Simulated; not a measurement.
System: the Sg⁺ ion, configuration [Rn] 5f14 6d3 6f2 (high spin). Level of theory: scalar-relativistic Kohn-Sham, exchange-only LDA, spin-polarised, spherical densities, point nucleus. Computed with the in-house radial solver.

Wanted: the radial spin density.

The curve integrates to 5 unpaired electrons, held by 6d (+3) and 6f (+2). Its largest value, 1.98 electrons/bohr, lies near r = 1.7 bohr. Regions of the opposite sign hold 0.016 electrons in all, from the polarisation of filled shells.

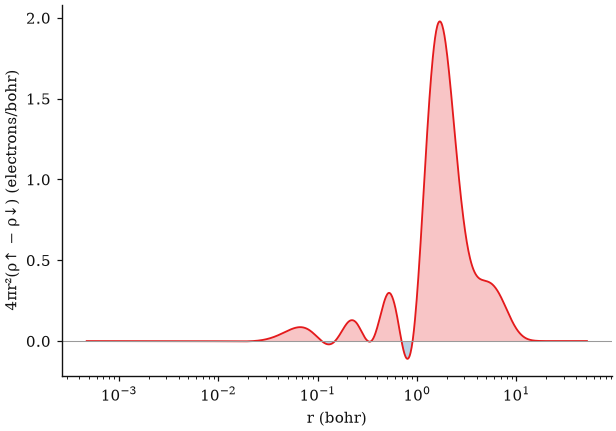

The run behind this took 0.53 s (wall time) on one thread (processor not recorded).
